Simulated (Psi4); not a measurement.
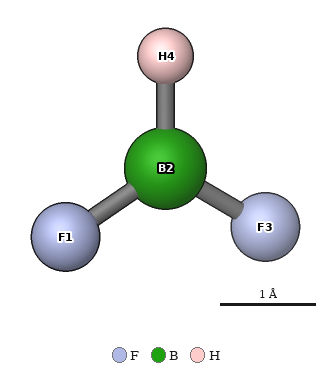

*The input geometry (ball-and-stick view, seen at an oblique angle; atoms are numbered from 1 in the order of the input).*

## Single-point calculation of BHF2 (charge +1) (part 1 of 2)

- system: BHF2, charge +1, multiplicity 2
- method: MP3/def2-TZVPP, UHF (Psi4 1.11)

The geometry is that of the parent species in another charge or spin state. The geometry comes from this level: PBE0-D4/def2-TZVP.

Input (input.dat):
```
memory 1.6 GB

molecule {
  1 2
  F      1.154300     0.456900    -0.361900
  B     -0.001900    -0.031000     0.025200
  F     -1.095400     0.528700    -0.438900
  H     -0.057000    -0.954600     0.775600
  symmetry c1
  no_reorient
  no_com
}

set {
  basis def2-TZVPP
  reference uhf
  puream true
  e_convergence 1e-09
  d_convergence 1e-08
  scf_type pk
  num_frozen_docc 3
  maxiter 200
  mp_type conv
}

e_tot, wfn = energy('mp3', return_wfn=True)
print_variables()
```

Machine: 1 thread of Intel Xeon (Sapphire Rapids), 192 GiB of memory available, shared host.

Command:
```bash
psi4 -n 1 input.dat output.dat
```

What the program printed:
```
Psi4 1.11 release

   => Loading Basis Set <=

    Name: DEF2-TZVPP
    Role: ORBITAL
    Keyword: BASIS

         ---------------------------------------------------------
                                   SCF
                              UHF Reference
                        1 Threads,   1525 MiB Core
         ---------------------------------------------------------

  ==> Geometry <==

    Molecular point group: c1
    Full point group: C1

    Geometry (in Angstrom), charge = 1, multiplicity = 2:

       Center              X                  Y                   Z               Mass
    ------------   -----------------  -----------------  -----------------  -----------------
         F            1.154300000000     0.456900000000    -0.361900000000    18.998403162730
         B           -0.001900000000    -0.031000000000     0.025200000000    11.009305360000
         F           -1.095400000000     0.528700000000    -0.438900000000    18.998403162730
         H           -0.057000000000    -0.954600000000     0.775600000000     1.007825032230

  Running in c1 symmetry.

  Rotational constants: A =      0.99763  B =      0.34987  C =      0.25903 [cm^-1]
  Rotational constants: A =  29908.07778  B =  10488.92031  C =   7765.51376 [MHz]
  Nuclear repulsion =   61.888554759542060

  Charge       = 1
  Multiplicity = 2
  Electrons    = 23
  Nalpha       = 12
  Nbeta        = 11

  ==> Algorithm <==

  SCF Algorithm Type is PK.
  DIIS enabled.
  MOM disabled.
  Fractional occupation disabled.
  Guess Type is SAD.
  Energy threshold   = 1.00e-09
  Density threshold  = 1.00e-08
  Integral threshold = 1.00e-12

  ==> Primary Basis <==

  Basis Set: DEF2-TZVPP
    Blend: DEF2-TZVPP
    Number of shells: 39
    Number of basis functions: 107
    Number of Cartesian functions: 123
    Spherical Harmonics?: true
    Max angular momentum: 3

  ==> Integral Setup <==

  Using in-core PK algorithm.
   Calculation information:
      Number of atoms:                   4
      Number of AO shells:              39
      Number of primitives:             68
      Number of atomic orbitals:       123
      Number of basis functions:       107

      Integral cutoff                 1.00e-12
      Number of threads:                 1

  Performing in-core PK
  Using 33391062 doubles for integral storage.
  We computed 287623 shell quartets total.
  Whereas there are 304590 unique shell quartets.

  ==> DiskJK: Disk-Based J/K Matrices <==

    J tasked:                  Yes
    K tasked:                  Yes
    wK tasked:                  No
    Memory [MiB]:             1144
    Schwarz Cutoff:          1E-12

  Minimum eigenvalue in the overlap matrix is 9.7249836309E-04.
  Reciprocal condition number of the overlap matrix is 1.7505930405E-04.
    Using symmetric orthogonalization.

  ==> Pre-Iterations <==

  SCF Guess: Superposition of Atomic Densities via on-the-fly atomic UHF (no occupation information).

   -------------------------
    Irrep   Nso     Nmo
   -------------------------
     A        107     107
   -------------------------
    Total     107     107
   -------------------------

  ==> Iterations <==

                        Total Energy        Delta E     RMS |[F,P]|

   @UHF iter SAD:  -223.41569072369998   -2.23416e+02   0.00000e+00
   @UHF iter   1:  -223.75688833101574   -3.41198e-01   3.98059e-03 ADIIS/DIIS
   @UHF iter   2:  -223.82058852578956   -6.37002e-02   2.71095e-03 ADIIS/DIIS
   @UHF iter   3:  -223.84582951490569   -2.52410e-02   4.79133e-04 ADIIS/DIIS
   @UHF iter   4:  -223.84760796549219   -1.77845e-03   1.39592e-04 ADIIS/DIIS
   @UHF iter   5:  -223.84784050650543   -2.32541e-04   4.47184e-05 DIIS
   @UHF iter   6:  -223.84787376867251   -3.32622e-05   1.55217e-05 DIIS
   @UHF iter   7:  -223.84787901266822   -5.24400e-06   6.76619e-06 DIIS
   @UHF iter   8:  -223.84788018055571   -1.16789e-06   2.24634e-06 DIIS
   @UHF iter   9:  -223.84788032676008   -1.46204e-07   1.11546e-06 DIIS
   @UHF iter  10:  -223.84788035780630   -3.10462e-08   7.95363e-07 DIIS
   @UHF iter  11:  -223.84788037921737   -2.14111e-08   4.56706e-07 DIIS
   @UHF iter  12:  -223.84788039026287   -1.10455e-08   1.29002e-07 DIIS
   @UHF iter  13:  -223.84788039087744   -6.14563e-10   2.91520e-08 DIIS
   @UHF iter  14:  -223.84788039089125   -1.38130e-11   9.55550e-09 DIIS
  Energy and wave function converged.

  ==> Post-Iterations <==

   @Spin Contamination Metric:   1.491311835E-02
   @S^2 Expected:                7.500000000E-01
   @S^2 Observed:                7.649131184E-01
   @S   Expected:                5.000000000E-01
   @S   Observed:                5.000000000E-01

    Orbital Energies [Eh]
    ---------------------

    Alpha Occupied:

       1A    -26.656157     2A    -26.656141     3A     -8.118823
       4A     -1.976626     5A     -1.946075     6A     -1.205444
       7A     -1.117267     8A     -1.093950     9A     -1.031141
      10A     -0.995356    11A     -0.978267    12A     -0.975694

    Alpha Virtual:

      13A     -0.191739    14A     -0.096651    15A     -0.085893
      16A     -0.070300    17A      0.002685    18A      0.024172
      19A      0.148100    20A      0.180398    21A      0.257813
      22A      0.289040    23A      0.333454    24A      0.342968
      25A      0.383594    26A      0.459588    27A      0.519880
      28A      0.543807    29A      0.593708    30A      0.595032
      31A      0.623587    32A      0.643022    33A      0.689427
      34A      0.722195    35A      0.725138    36A      0.781760
      37A      0.782355    38A      0.926342    39A      1.106997
      40A      1.150516    41A      1.212872    42A      1.547029
      43A      1.561685    44A      1.619178    45A      1.633837
      46A      1.660640    47A      1.702131    48A      1.748381
      49A      1.795766    50A      1.959147    51A      1.964190
      52A      2.065106    53A      2.119668    54A      2.186114
      55A      2.217162    56A      2.309296    57A      2.423244
      58A      2.705000    59A      2.733123    60A      2.752237
      61A      2.842781    62A      2.856812    63A      2.989416
      64A      3.037792    65A      3.292292    66A      3.334909
      67A      3.530045    68A      3.589599    69A      3.647485
      70A      3.660118    71A      3.724630    72A      3.951137
      73A      4.043014    74A      4.069996    75A      4.088479
      76A      4.263537    77A      4.304578    78A      4.339520
      79A      4.696484    80A      4.989700    81A      7.049479
      82A      7.051917    83A      7.063335    84A      7.067905
      85A      7.096064    86A      7.171282    87A      7.206817
      88A      7.236769    89A      7.296429    90A      7.317717
      91A      7.357153    92A      7.363714    93A      7.560736
      94A      7.644895    95A      8.570182    96A      8.663023
      97A      8.692283    98A      8.717278    99A      9.008337
     100A      9.087667   101A      9.134890   102A      9.180756
     103A      9.239489   104A      9.404942   105A     16.309052
     106A     58.463053   107A     58.666421

    Beta Occupied:

       1A    -26.645768     2A    -26.645744     3A     -8.114352
       4A     -1.946502     5A     -1.914510     6A     -1.122803
       7A     -1.044700     8A     -1.022535     9A     -0.994257
      10A     -0.965172    11A     -0.924201

    Beta Virtual:

      12A     -0.479528    13A     -0.172100    14A     -0.080221
      15A     -0.059927    16A     -0.055763    17A      0.005574
      18A      0.044507    19A      0.185477    20A      0.198425
      21A      0.277361    22A      0.326989    23A      0.344822
      24A      0.357575    25A      0.383440    26A      0.478028
      27A      0.528441    28A      0.545689    29A      0.597273
      30A      0.610549    31A      0.635985    32A      0.659470
      33A      0.695259    34A      0.725454    35A      0.761706
      36A      0.785125    37A      0.801608    38A      0.950805
      39A      1.112050    40A      1.169626    41A      1.247096
      42A      1.545958    43A      1.583077    44A      1.623907
      45A      1.637008    46A      1.676132    47A      1.709272
      48A      1.757596    49A      1.811176    50A      1.971711
      51A      2.000920    52A      2.080526    53A      2.143560
      54A      2.212754    55A      2.237195    56A      2.317229
      57A      2.432666    58A      2.715489    59A      2.753897
      60A      2.761269    61A      2.850286    62A      2.894465
      63A      3.001704    64A      3.079004    65A      3.320181
      66A      3.367583    67A      3.543854    68A      3.638527
      69A      3.671178    70A      3.719633    71A      3.732666
      72A      3.969889    73A      4.059643    74A      4.092803
      75A      4.119989    76A      4.312982    77A      4.313979
      78A      4.373588    79A      4.720283    80A      5.018533
      81A      7.054083    82A      7.057060    83A      7.073243
      84A      7.078169    85A      7.108061    86A      7.181522
      87A      7.210115    88A      7.242158    89A      7.306587
      90A      7.329024    91A      7.368556    92A      7.370102
      93A      7.572989    94A      7.658619    95A      8.588016
      96A      8.677507    97A      8.713807    98A      8.732775
      99A      9.019090   100A      9.096599   101A      9.150829
     102A      9.195666   103A      9.254854   104A      9.424321
     105A     16.312187   106A     58.468699   107A     58.672045

    Final Occupation by Irrep:
              A
    DOCC [    11 ]
    SOCC [     1 ]
    NA   [    12 ]
    NB   [    11 ]

  @UHF Final Energy:  -223.84788039089125

   => Energetics <=

    Nuclear Repulsion Energy =             61.8885547595420604
    One-Electron Energy =                -427.3813869913357166
    Two-Electron Energy =                 141.6449518409024222
    Total Energy =                       -223.8478803908912482

  UHF NO Occupations:
  HONO-2 :   10  A 1.9972801
  HONO-1 :   11  A 1.9954294
  HONO-0 :   12  A 1.0000000
  LUNO+0 :   13  A 0.0045706
  LUNO+1 :   14  A 0.0027199
  LUNO+2 :   15  A 0.0000457
  LUNO+3 :   16  A 0.0000431

Computation Completed

Properties will be evaluated at   0.000000,   0.000000,   0.000000 [a0]

Properties computed using the SCF density matrix

 Multipole Moments:

 ------------------------------------------------------------------------------------
     Multipole            Electronic (a.u.)      Nuclear  (a.u.)        Total (a.u.)
 ------------------------------------------------------------------------------------

 L = 1.  Multiply by 2.5417464519 to convert [e a0] to [Debye]
 Dipole X            :         -0.9324418            0.8760770           -0.0563648
 Dipole Y            :        -15.6079562           14.6657865           -0.9421697
 Dipole Z            :         12.6813950          -11.9158571            0.7655379
 Magnitude           :                                                    1.2152814

 ------------------------------------------------------------------------------------

	total time  =          4 seconds =       0.07 minutes
 MINTS: Wrapper to libmints.

   Calculation information:
      Number of threads:                 1
      Number of atoms:                   4
      Number of AO shells:              39
      Number of SO shells:              39
      Number of primitives:             68
      Number of atomic orbitals:       123
      Number of basis functions:       107

      Number of irreps:                  1
      Integral cutoff                 1.00e-12
      Number of functions per irrep: [ 107 ]

 OEINTS: Overlap, kinetic, potential, dipole, and quadrupole integrals
         stored in file 35.

      Computing two-electron integrals...done
      Computed 15615679 non-zero two-electron integrals.
        Stored in file 33.
```

The Psi4 run behind this (4 atoms in its input) took 31 s of wall time on one thread of Intel Xeon Platinum 8488C (Sapphire Rapids). The machine was shared, so the time is rough.
